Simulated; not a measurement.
# Hf2Br: structure types compared, part 2 of 4

Aim: relax 2 candidate structures of Hf2Br by the same steps and rank them by energy.

DFT PBE, scalar-relativistic, plane waves, PAW.

## Step 3: A loose first relaxation (candidate A)

File input.yaml:

```yaml
crystal:
  lattice:
    - [4.1009840064, 0.0, 0.0]
    - [-2.0504920032, 3.5515563301, 0.0]
    - [0.0, 0.0, 4.4279727644]
  atoms:
    - { symbol: Hf, position: [0.3333333333, 0.6666666667, 0.5] }
    - { symbol: Hf, position: [0.6666666667, 0.3333333333, 0.5] }
    - { symbol: Br, position: [0.0, 0.0, 0.0] }
basis:
  ecutwfc: 420
kpoints:
  mp_grid: { grid: [6, 6, 4] }
hamiltonian:
  xc: pbe
scf:
  occupations: { method: gaussian, width: 0.1 }
  lower_state_search: "off"
output:
  forces: true
  stress: true
  eigenvalues: true
relax:
  adjacent_minimum: "off"
  f_tol: 0.04
  max_steps: 70
  cell: { stress_tol: 0.4 }
```

On the command line:

```console
> dft run input.yaml --threads 1 --pin off --max-ram 2560MiB --backend cpu --events-out ev --progress --plain --runs-dir out
```

Log:

```text
Warning: RAYON_NUM_THREADS=1 ignored (pool sized by the plan → 1); use --threads N
Engine: dft, aarch64-unknown-linux-gnu
Pseudopotentials: kind: paw
Pseudopotential: Hf, paw, valence charge 26, recommended cutoff 420 eV (normal), Hf.paw
Pseudopotential: Br, paw, valence charge 7, recommended cutoff 420 eV (normal), Br.paw
Functional definition: PBE
  parameter kappa = 0.804
  parameter beta = 0.06672455060314922
  exchange = pbe_x(kappa = kappa, mu = beta*pi^2/3)
  correlation = pbe_c(beta = beta)
Crystal: 3 atoms, lattice volume = 64.493 Å³
Basis set: ecut = 420 eV, 1251 PW (Γ), exchange–correlation on 60×60×60 points (8 copies of the dense FFT grid, shifted against one another)
Bands: 36, of which v1, the nominal top of the filled ones, is band 30 counted from 1 (29 counted from 0)
Symmetry: 24 space group operations
Space group: P6/mmm (ITA 191), of the structure as read, at distance tolerance 4.0e-5 Å
k-points: 21 of 144
Non-local potential: Hf, projectors of the file, l = 0: 3, l = 1: 2, l = 2: 2, l = 3: 3
Non-local potential: Br, projectors of the file, l = 0: 2, l = 1: 2, l = 2: 2
PAW form: soft (Blöchl's): semilocal exchange-correlation on the pseudo side does not see the compensation charge
PAW one-centre angular grid: Hf, 590 points (default); XC on 64 Gauss nodes
PAW one-centre angular grid: Br, 110 points (default); XC on 64 Gauss nodes
Initial density: superposition of atomic densities (neutral atoms: chi_scale 0, normalization atom), corrected by the library's trained network
Initial wavefunctions: pseudopotential atomic-orbital guess
Functional: x = pbe(κ = 0.804, μ = 0.2195149727645171), c = pbe(β = 0.06672455060314922)
SCF iter   1: F=—  HF=-34218.983503 eV  |F-HF|=—  |Δ(HF+E_count)|=         —  Δρ=1.03e-2  dr2=1.03e-1  ethr=1.77e-3  ⟨swp⟩=6.2  Hψ=3062  notcnv=0
preconditioner: auto → Kerker (q_TF=auto, 2.688 Å⁻¹)  [metal: Δε(μ)=0.031 eV  Ē_g=16.378 eV  σ=0.100 eV  W_gap=0.17  n_scr=20 (ndim 8)  ℏωp=34.3 eV  f_vac=0.000  D(μ)=7.50/eV (n_scr^D=96)]
SCF iter   2: F=—  HF=-34218.959749 eV  |F-HF|=—  |Δ(HF+E_count)|=   2.38e-2  Δρ=6.49e-3  dr2=3.98e-2  ethr=1.75e-4  ⟨swp⟩=1.8  Hψ=1050  notcnv=0
SCF iter   3: F=—  HF=-34218.955202 eV  |F-HF|=—  |Δ(HF+E_count)|=   4.55e-3  Δρ=1.82e-3  dr2=4.10e-3  ethr=6.75e-5  ⟨swp⟩=2.2  Hψ=1209  notcnv=0
SCF iter   4: F=—  HF=-34218.954380 eV  |F-HF|=—  |Δ(HF+E_count)|=   8.23e-4  Δρ=1.15e-3  dr2=1.41e-3  ethr=6.95e-6  ⟨swp⟩=2.9  Hψ=1402  notcnv=0
SCF iter   5: F=—  HF=-34218.954227 eV  |F-HF|=—  |Δ(HF+E_count)|=   1.53e-4  Δρ=4.24e-4  dr2=2.00e-4  ethr=2.40e-6  ⟨swp⟩=2.2  Hψ=1197  notcnv=0
SCF iter   6: F=—  HF=-34218.954228 eV  |F-HF|=—  |Δ(HF+E_count)|=   8.98e-7  Δρ=1.26e-4  dr2=9.99e-6  ethr=3.39e-7  ⟨swp⟩=2.3  Hψ=1351  notcnv=0
SCF iter   7: F=—  HF=-34218.954268 eV  |F-HF|=—  |Δ(HF+E_count)|=   3.96e-5  Δρ=2.29e-5  dr2=2.75e-7  ethr=1.69e-8  ⟨swp⟩=2.6  Hψ=1388  notcnv=0
SCF iter   8: F=—  HF=-34218.954268 eV  |F-HF|=—  |Δ(HF+E_count)|=   3.84e-7  Δρ=9.25e-6  dr2=3.54e-8  ethr=1.69e-10  ⟨swp⟩=12.7  Hψ=4763  notcnv=0
SCF iter   9: F=-34218.954268 eV  HF=-34218.954268 eV  |F-HF|=7.23e-9  |Δ(HF+E_count)|=   2.56e-9  Δρ=2.05e-6  dr2=2.20e-9  ethr=6.01e-11  ⟨swp⟩=6.0  Hψ=3412  notcnv=0
SCF 1 converged in 9 iterations: F = -34218.954268 eV  dr2 = 2.20e-9
relax step   1: F+E_penalty+E_count = -34218.95426810 eV  Δ(F+E_penalty+E_count) = +0.000e0 eV  max|allowed force component| = 2.220e-16 eV/Å  Δτ_max = 0.0000 Å  P = +24.596 GPa  Ω = 64.493 Å³  (9 SCF iters, dr2 threshold 1.00e-7 eV, accepted)
Crystal: 3 atoms, lattice volume = 70.566 Å³
Basis set: ecut = 420 eV, 1353 PW (Γ), exchange–correlation on 60×60×60 points (8 copies of the dense FFT grid, shifted against one another)
Initial density: handed on by an earlier stage of this run
Initial wavefunctions: those handed on with the density
iter 1 solved again at ethr=1.70e-3 eV; its pass at ethr=3.10e-3 eV (dr2=1.00e0 eV) is discarded
SCF iter   1: F=—  HF=-34220.463783 eV  |F-HF|=—  |Δ(HF+E_count)|=         —  Δρ=2.14e-2  dr2=1.01e0  ethr=1.70e-3  ⟨swp⟩=1.0  Hψ=3666  notcnv=0
preconditioner: auto → Kerker (q_TF=auto, 2.648 Å⁻¹)  [metal: Δε(μ)=0.038 eV  Ē_g=16.023 eV  σ=0.100 eV  W_gap=0.20  n_scr=20 (ndim 8)  ℏωp=32.8 eV  f_vac=0.008  D(μ)=7.18/eV (n_scr^D=84)]
SCF iter   2: F=—  HF=-34220.300398 eV  |F-HF|=—  |Δ(HF+E_count)|=   1.63e-1  Δρ=1.03e-2  dr2=2.54e-1  ethr=1.70e-3  ⟨swp⟩=2.0  Hψ=860  notcnv=0
SCF iter   3: F=—  HF=-34220.243334 eV  |F-HF|=—  |Δ(HF+E_count)|=   5.71e-2  Δρ=3.23e-3  dr2=1.28e-2  ethr=4.31e-4  ⟨swp⟩=2.0  Hψ=1531  notcnv=0  defer=22
SCF iter   4: F=—  HF=-34220.244144 eV  |F-HF|=—  |Δ(HF+E_count)|=   8.10e-4  Δρ=1.65e-3  dr2=2.16e-3  ethr=2.16e-5  ⟨swp⟩=2.5  Hψ=1493  notcnv=0  defer=22
SCF iter   5: F=—  HF=-34220.241066 eV  |F-HF|=—  |Δ(HF+E_count)|=   3.08e-3  Δρ=8.36e-4  dr2=5.93e-4  ethr=3.67e-6  ⟨swp⟩=2.5  Hψ=1391  notcnv=0  defer=22
SCF iter   6: F=—  HF=-34220.241127 eV  |F-HF|=—  |Δ(HF+E_count)|=   6.06e-5  Δρ=2.65e-4  dr2=7.83e-5  ethr=1.01e-6  ⟨swp⟩=2.4  Hψ=1243  notcnv=0  defer=22
SCF iter   7: F=—  HF=-34220.241159 eV  |F-HF|=—  |Δ(HF+E_count)|=   3.23e-5  Δρ=8.52e-5  dr2=7.61e-6  ethr=1.33e-7  ⟨swp⟩=2.0  Hψ=1188  notcnv=0  defer=22
SCF iter   8: F=—  HF=-34220.241158 eV  |F-HF|=—  |Δ(HF+E_count)|=   1.60e-6  Δρ=1.90e-5  dr2=3.11e-7  ethr=1.29e-8  ⟨swp⟩=2.0  Hψ=1354  notcnv=0  defer=22
SCF iter   9: F=-34220.241158 eV  HF=-34220.241158 eV  |F-HF|=1.79e-9  |Δ(HF+E_count)|=   2.49e-8  Δρ=5.95e-6  dr2=2.50e-8  ethr=5.08e-10  ⟨swp⟩=10.5  Hψ=3957  notcnv=0
SCF 2 converged in 9 iterations: F = -34220.241158 eV  dr2 = 2.50e-8
relax step   2: F+E_penalty+E_count = -34220.24115755 eV  Δ(F+E_penalty+E_count) = -1.287e0 eV  max|allowed force component| = 6.168e-17 eV/Å  Δτ_max = 0.0000 Å  P = +15.468 GPa  Ω = 70.566 Å³  energy of the carried Pulay correction = -2.895e-3 eV  (9 SCF iters, dr2 threshold 3.00e-7 eV, accepted)
Crystal: 3 atoms, lattice volume = 75.567 Å³
Basis set: ecut = 420 eV, 1485 PW (Γ), exchange–correlation on 60×60×60 points (8 copies of the dense FFT grid, shifted against one another)
iter 1 solved again at ethr=1.08e-3 eV; its pass at ethr=3.10e-3 eV (dr2=6.35e-1 eV) is discarded
SCF iter   1: F=—  HF=-34221.320159 eV  |F-HF|=—  |Δ(HF+E_count)|=         —  Δρ=1.61e-2  dr2=6.36e-1  ethr=1.08e-3  ⟨swp⟩=1.0  Hψ=4269  notcnv=0
preconditioner: auto → Kerker (q_TF=auto, 2.618 Å⁻¹)  [metal: Δε(μ)=0.005 eV  Ē_g=15.936 eV  σ=0.100 eV  W_gap=0.03  n_scr=20 (ndim 8)  ℏωp=31.7 eV  f_vac=0.000  D(μ)=5.71/eV (n_scr^D=70)]
SCF iter   2: F=—  HF=-34221.213303 eV  |F-HF|=—  |Δ(HF+E_count)|=   1.07e-1  Δρ=8.89e-3  dr2=2.08e-1  ethr=1.08e-3  ⟨swp⟩=2.0  Hψ=847  notcnv=0
SCF iter   3: F=—  HF=-34221.173665 eV  |F-HF|=—  |Δ(HF+E_count)|=   3.96e-2  Δρ=2.94e-3  dr2=7.74e-3  ethr=3.53e-4  ⟨swp⟩=3.0  Hψ=1431  notcnv=0  defer=19
SCF iter   4: F=—  HF=-34221.171592 eV  |F-HF|=—  |Δ(HF+E_count)|=   2.07e-3  Δρ=1.92e-3  dr2=3.68e-3  ethr=1.31e-5  ⟨swp⟩=2.3  Hψ=1474  notcnv=0  defer=19
SCF iter   5: F=—  HF=-34221.170835 eV  |F-HF|=—  |Δ(HF+E_count)|=   7.58e-4  Δρ=7.62e-4  dr2=1.34e-3  ethr=6.24e-6  ⟨swp⟩=2.0  Hψ=1168  notcnv=0  defer=19
SCF iter   6: F=—  HF=-34221.170637 eV  |F-HF|=—  |Δ(HF+E_count)|=   1.97e-4  Δρ=2.18e-4  dr2=5.51e-5  ethr=2.27e-6  ⟨swp⟩=2.0  Hψ=961  notcnv=0  defer=19
SCF iter   7: F=—  HF=-34221.170653 eV  |F-HF|=—  |Δ(HF+E_count)|=   1.56e-5  Δρ=8.48e-5  dr2=8.09e-6  ethr=9.35e-8  ⟨swp⟩=2.1  Hψ=1343  notcnv=0  defer=19
SCF iter   8: F=—  HF=-34221.170652 eV  |F-HF|=—  |Δ(HF+E_count)|=   8.74e-7  Δρ=3.81e-5  dr2=6.61e-7  ethr=1.37e-8  ⟨swp⟩=2.0  Hψ=1338  notcnv=0  defer=19
SCF iter   9: F=-34221.170652 eV  HF=-34221.170652 eV  |F-HF|=1.37e-7  |Δ(HF+E_count)|=   6.40e-8  Δρ=8.73e-6  dr2=1.22e-7  ethr=5.08e-10  ⟨swp⟩=10.0  Hψ=3777  notcnv=0
SCF 3 converged in 9 iterations: F = -34221.170652 eV  dr2 = 1.22e-7
relax step   3: F+E_penalty+E_count = -34221.17065199 eV  Δ(F+E_penalty+E_count) = -9.295e-1 eV  max|allowed force component| = 1.049e-16 eV/Å  Δτ_max = 0.0000 Å  P = +8.186 GPa  Ω = 75.567 Å³  energy of the carried Pulay correction = -5.263e-3 eV  (9 SCF iters, dr2 threshold 3.00e-7 eV, accepted)
[... from here on, the SCF cycles and remarks between the steps are left out ...]
relax step   4: F+E_penalty+E_count = -34221.93641389 eV  Δ(F+E_penalty+E_count) = -7.658e-1 eV  max|allowed force component| = 1.295e-16 eV/Å  Δτ_max = 0.0000 Å  P = +2.752 GPa  Ω = 78.083 Å³  energy of the carried Pulay correction = -6.752e-3 eV  (8 SCF iters, dr2 threshold 3.00e-7 eV, accepted)
relax step   5: F+E_penalty+E_count = -34222.42453214 eV  Δ(F+E_penalty+E_count) = -4.881e-1 eV  max|allowed force component| = 7.710e-17 eV/Å  Δτ_max = 0.0000 Å  P = +0.255 GPa  Ω = 77.428 Å³  energy of the carried Pulay correction = -6.931e-3 eV  (8 SCF iters, dr2 threshold 3.00e-7 eV, accepted)
relax step   6: F+E_penalty+E_count = -34222.85298606 eV  Δ(F+E_penalty+E_count) = -4.285e-1 eV  max|allowed force component| = 3.469e-17 eV/Å  Δτ_max = 0.0000 Å  P = -0.962 GPa  Ω = 75.231 Å³  energy of the carried Pulay correction = -6.457e-3 eV  (8 SCF iters, dr2 threshold 3.00e-7 eV, accepted)
relax step   7: F+E_penalty+E_count = -34223.20398399 eV  Δ(F+E_penalty+E_count) = -3.510e-1 eV  max|allowed force component| = 2.313e-17 eV/Å  Δτ_max = 0.0000 Å  P = -0.605 GPa  Ω = 72.250 Å³  energy of the carried Pulay correction = -5.600e-3 eV  (8 SCF iters, dr2 threshold 3.00e-7 eV, accepted)
relax step   8: F+E_penalty+E_count = -34223.42525140 eV  Δ(F+E_penalty+E_count) = -2.213e-1 eV  max|allowed force component| = 2.968e-17 eV/Å  Δτ_max = 0.0000 Å  P = +0.818 GPa  Ω = 69.078 Å³  energy of the carried Pulay correction = -4.605e-3 eV  (8 SCF iters, dr2 threshold 3.00e-7 eV, accepted)
relax step   9: F+E_penalty+E_count = -34223.46701771 eV  Δ(F+E_penalty+E_count) = -4.177e-2 eV  max|allowed force component| = 5.782e-18 eV/Å  Δτ_max = 0.0000 Å  P = +2.620 GPa  Ω = 66.859 Å³  energy of the carried Pulay correction = -3.924e-3 eV  (8 SCF iters, dr2 threshold 3.00e-7 eV, accepted)
relax step  10: F+E_penalty+E_count = -34223.48061763 eV  Δ(F+E_penalty+E_count) = -1.360e-2 eV  max|allowed force component| = 9.252e-18 eV/Å  Δτ_max = 0.0000 Å  P = +1.007 GPa  Ω = 68.206 Å³  energy of the carried Pulay correction = -4.443e-3 eV  (7 SCF iters, dr2 threshold 3.00e-7 eV, accepted)
relax step  11: F+E_penalty+E_count = -34223.48390474 eV  Δ(F+E_penalty+E_count) = -3.287e-3 eV  max|allowed force component| = 9.252e-18 eV/Å  Δτ_max = 0.0000 Å  P = -0.161 GPa  Ω = 69.000 Å³  energy of the carried Pulay correction = -4.841e-3 eV  (6 SCF iters, dr2 threshold 3.00e-7 eV, accepted)
relax step  12: F+E_penalty+E_count = -34223.61721750 eV  Δ(F+E_penalty+E_count) = -1.333e-1 eV  max|allowed force component| = 1.542e-18 eV/Å  Δτ_max = 0.0000 Å  P = +2.563 GPa  Ω = 69.000 Å³  stress off target by 3.76e0 GPa  SCF on the basis re-selected at this cell (its energy is not comparable with the rows above)  (8 SCF iters)
relax step  13: F+E_penalty+E_count = -34223.65478531 eV  Δ(F+E_penalty+E_count) = -3.757e-2 eV  max|allowed force component| = 9.252e-18 eV/Å  Δτ_max = 0.0000 Å  P = +0.618 GPa  Ω = 71.211 Å³  energy of the carried Pulay correction = -4.167e-4 eV  (7 SCF iters, dr2 threshold 3.00e-7 eV, accepted)
relax step  14: F+E_penalty+E_count = -34223.65759102 eV  Δ(F+E_penalty+E_count) = -2.806e-3 eV  max|allowed force component| = 5.782e-18 eV/Å  Δτ_max = 0.0000 Å  P = -0.493 GPa  Ω = 72.772 Å³  energy of the carried Pulay correction = -7.408e-4 eV  (7 SCF iters, dr2 threshold 3.00e-7 eV, accepted)
relax step  15: F+E_penalty+E_count = -34223.65985640 eV  Δ(F+E_penalty+E_count) = -2.265e-3 eV  max|allowed force component| = 2.313e-18 eV/Å  Δτ_max = 0.0000 Å  P = -0.024 GPa  Ω = 72.092 Å³  energy of the carried Pulay correction = -5.976e-4 eV  (6 SCF iters, dr2 threshold 3.00e-7 eV, accepted)
iter 1 solved again at ethr=8.88e-9 eV; its pass at ethr=3.10e-3 eV (dr2=5.24e-6 eV) is discarded
SCF iter   1: F=—  HF=-34223.660408 eV  |F-HF|=—  |Δ(HF+E_count)|=         —  Δρ=5.83e-5  dr2=5.50e-7  ethr=8.88e-9  ⟨swp⟩=5.6  Hψ=5308  notcnv=0
preconditioner: auto → Kerker (q_TF=auto, 2.639 Å⁻¹)  [metal: Δε(μ)=0.046 eV  Ē_g=16.284 eV  σ=0.100 eV  W_gap=0.25  n_scr=26 (ndim 8)  ℏωp=32.4 eV  f_vac=0.000  D(μ)=4.72/eV (n_scr^D=44)]
SCF iter   2: F=—  HF=-34223.660396 eV  |F-HF|=—  |Δ(HF+E_count)|=   1.23e-5  Δρ=3.48e-5  dr2=4.46e-7  ethr=9.33e-10  ⟨swp⟩=2.4  Hψ=1398  notcnv=0
SCF iter   3: F=—  HF=-34223.660396 eV  |F-HF|=—  |Δ(HF+E_count)|=   1.31e-8  Δρ=2.11e-5  dr2=1.64e-7  ethr=7.55e-10  ⟨swp⟩=2.0  Hψ=1188  notcnv=0
SCF iter   4: F=—  HF=-34223.660396 eV  |F-HF|=—  |Δ(HF+E_count)|=   5.85e-8  Δρ=3.87e-6  dr2=1.95e-8  ethr=2.77e-10  ⟨swp⟩=2.5  Hψ=1129  notcnv=0
SCF iter   5: F=—  HF=-34223.660396 eV  |F-HF|=—  |Δ(HF+E_count)|=   1.42e-9  Δρ=1.16e-6  dr2=2.32e-9  ethr=3.31e-11  ⟨swp⟩=2.0  Hψ=1211  notcnv=0
SCF iter   6: F=-34223.660396 eV  HF=-34223.660396 eV  |F-HF|=9.46e-11  |Δ(HF+E_count)|=  5.89e-10  Δρ=2.22e-7  dr2=5.12e-11  ethr=3.25e-12  ⟨swp⟩=5.6  Hψ=3196  notcnv=0
SCF 16 converged in 6 iterations: F = -34223.660396 eV  dr2 = 5.12e-11
relax step  16: F+E_penalty+E_count = -34223.66039590 eV  Δ(F+E_penalty+E_count) = -5.395e-4 eV  max|allowed force component| = 9.252e-18 eV/Å  Δτ_max = 0.0000 Å  P = -0.030 GPa  Ω = 72.092 Å³  stress off target by 1.31e-1 GPa  SCF on the basis re-selected at this cell (its energy is not comparable with the rows above)  (6 SCF iters)
basis re-selected at this cell: Δ(F+E_penalty+E_count) = -5.395e-4 eV, ΔP = -0.006 GPa vs the last step (what re-selecting the basis moved, of the pressure what is left beyond the Pulay correction that the steps carried, after the strain that the cell walked since its last selection, with what the two solves' SCF thresholds leave and, on support functions, any second-order correction that the steps lacked; it is no measure of the basis error at this ecutwfc). This SCF's stress stands 1.31e-1 GPa from its target on what of the cell is left free (relax.cell.stress_tol is 4.00e-1 GPa) and its largest allowed force component is 9.25e-18 eV/Å (relax.f_tol is 4.00e-2 eV/Å): within both
SCF converged after 6 iterations
Free energy (F): -34223.660396 eV
Harris-Foulkes:  -34223.660396 eV  (|F-HF|=9.46e-11)
Internal energy: -34223.636818 eV  (E = F + TS)
E sigma→0 (E₀):  -34223.648607 eV
Entropy (-TS):   -0.023578 eV (-7.859 meV/atom)
Fermi energy:    14.844664 eV
--- Per-component energies (eV) ---
  E_band       = -152.869482
  E_kinetic    = 980.774553
  E_local      = -12519.745324  (includes V_loc(G=0)·N_el)
  E_nonlocal   = -2418.244479
  E_hartree    = 5802.829867
  E_xc         = -862.699878
  E_vxc        = -633.433340  (∫ρ·V_xc dr)
  E_paw        = -16102.278431  (= ΣΔE_a)
  E_vpaw       = 2832.119476  (= ΣTr[D̂ρ^β])
  E_aug_tail   = -0.000002  (compensation charges beyond the density's cutoff)
  E_ewald      = -9104.273124
  E_smearing   = -0.023578  (= −TS)
  E_closure    = -0.000000  (closes the sum)
  Σ components = -34223.660396   (vs F -34223.660396, Δ=0.00e0)
--- Forces (eV/Å), atoms counted from 1 ---
  atom   1  Hf     0.00000000    -0.00000000     0.00000000
  atom   2  Hf     0.00000000     0.00000000     0.00000000
  atom   3  Br     0.00000000     0.00000000     0.00000000
  max |Σ_I F_I| component: 2.10e-30 eV/Å
--- Stress (GPa, compression-positive) ---
        0.021046       0.000000       0.000000
        0.000000       0.021046       0.000000
        0.000000       0.000000      -0.130627
  P = ⅓ Tr σ = -0.0295 GPa (-0.295 kbar)
--- Band table (eV; the first three rows and the last of 21) ---
  k-point 0: bands = ["-47.3821", "-47.3228", "-16.2250", "-16.2250", "-15.8134", "-15.7740", "-15.7740", "-15.7219", "-1.8536", "2.6373", "2.6373", "2.6615", "2.6615", "2.6719", "2.6734", "2.6734", "2.6771", "2.6822", "2.6839", "2.6839", "2.7090", "2.7399", "2.7414", "9.3779", "9.3779", "10.2263", "13.5511", "13.6274", "13.8216", "14.8565", "14.8565", "17.8301", "17.8301", "17.9504", "17.9504", "18.9847"]
  k-point 1: bands = ["-47.3669", "-47.3081", "-16.1917", "-16.1917", "-16.1029", "-15.9912", "-15.7476", "-15.7476", "-1.3761", "2.6533", "2.6553", "2.6553", "2.6677", "2.6677", "2.6721", "2.6755", "2.6755", "2.6781", "2.6786", "2.6798", "2.6798", "2.7402", "2.7419", "9.8670", "9.9145", "9.9145", "12.3157", "14.1473", "14.1473", "15.2858", "16.1020", "16.4581", "16.4581", "16.7746", "16.7746", "18.4883"]
  k-point 2: bands = ["-47.3517", "-47.2934", "-16.3796", "-16.2498", "-16.1581", "-16.1581", "-15.7210", "-15.7210", "-0.7901", "2.6307", "2.6532", "2.6613", "2.6613", "2.6704", "2.6704", "2.6709", "2.6751", "2.6751", "2.6792", "2.6958", "2.6958", "2.7404", "2.7423", "7.9976", "10.6399", "10.6399", "13.2724", "13.2724", "14.5116", "15.4255", "15.4255", "15.7116", "16.4125", "16.4125", "17.7349", "17.7349"]
  k-point 20: bands = ["-47.3226", "-47.3226", "-16.3145", "-16.3145", "-16.2109", "-15.9425", "-15.9425", "-15.6658", "-0.8050", "2.6357", "2.6357", "2.6536", "2.6711", "2.6711", "2.6717", "2.6772", "2.6772", "2.6849", "2.6992", "2.7078", "2.7078", "2.7169", "2.7169", "8.4452", "10.1651", "10.1651", "13.2714", "14.1734", "14.1734", "15.2331", "16.0041", "16.0041", "17.1095", "17.1095", "17.3818", "18.9246"]
--- Relaxed structure (14 steps of the walk, 14 accepted, 2 SCFs on fresh bases) ---
  F+E_penalty+E_count = -34223.66039590 eV   max|allowed force component| = 9.252e-18 eV/Å   (the final SCF, on the basis selected at the relaxed cell)
  cell:  # Å, volume = 72.0924 Å³
    - [5.205795729807183, -1.5099569586772203e-33, 0.0]
    - [-2.6028978649035914, 4.508351348925571, 0.0]
    - [0.0, 0.0, 3.071741497563684]
  atoms:
    - { symbol: Hf, position: [0.3333333333333333, 0.6666666666666666, 0.5] }
    - { symbol: Hf, position: [0.6666666666666666, 0.3333333333333333, 0.5] }
    - { symbol: Br, position: [-5.92940016483495e-35, -8.793184206117572e-35, 0.0] }
```

Wall time 56 s (1 thread of Arm Neoverse V1, shared host); peak memory 0.36 GiB.

Relaxation path:

| step | E - E(step 1) (eV/cell) | largest force component (eV/Å) | pressure (GPa) | volume (Å³) |
| --- | --- | --- | --- | --- |
| 1 | 0.0000 | 0.0000 | 24.60 | 64.49 |
| 2 | -1.2869 | 0.0000 | 15.47 | 70.57 |
| 3 | -2.2164 | 0.0000 | 8.19 | 75.57 |
| 4 | -2.9821 | 0.0000 | 2.75 | 78.08 |
| 5 | -3.4703 | 0.0000 | 0.26 | 77.43 |
| 6 | -3.8987 | 0.0000 | -0.96 | 75.23 |
| 7 | -4.2497 | 0.0000 | -0.60 | 72.25 |
| 8 | -4.4710 | 0.0000 | 0.82 | 69.08 |
| 9 | -4.5128 | 0.0000 | 2.62 | 66.86 |
| 10 | -4.5264 | 0.0000 | 1.01 | 68.21 |
| 11 | -4.5296 | 0.0000 | -0.16 | 69.00 |
| 12 | -4.6629 | 0.0000 | 2.56 | 69.00 |
| 13 | -4.7005 | 0.0000 | 0.62 | 71.21 |
| 14 | -4.7033 | 0.0000 | -0.49 | 72.77 |
| 15 | -4.7056 | 0.0000 | -0.02 | 72.09 |
| 16 | -4.7061 | 0.0000 | -0.03 | 72.09 |

Step 1 is the start. Steps 12, 16 each repeat the geometry before them on a plane-wave basis chosen anew, so the energy can jump there without any move.

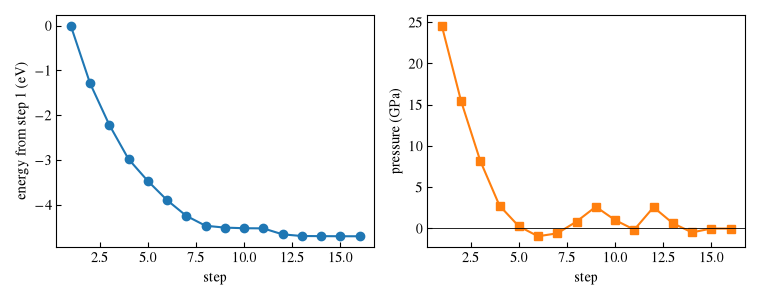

Energy and pressure along the relaxation.

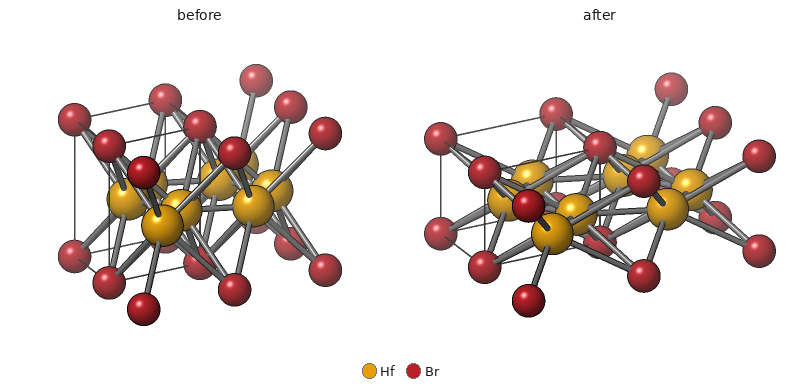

Before and after, at one scale.

|  | before | after | change |
| --- | --- | --- | --- |
| a (Å) | 4.101 | 5.206 | +26.9 % |
| b (Å) | 4.101 | 5.206 | +26.9 % |
| c (Å) | 4.428 | 3.072 | -30.6 % |
| volume (Å³/atom) | 21.50 | 24.03 | +11.8 % |
| shortest distance (Å) | 2.368 | 3.006 | +26.9 % |
| space group (0.01 Å) | P6/mmm | P6/mmm | same |

Forces and stress were held to the start's 24 operations: a distortion of lower symmetry was not tested.

(Part 2 of 4 ends here.)
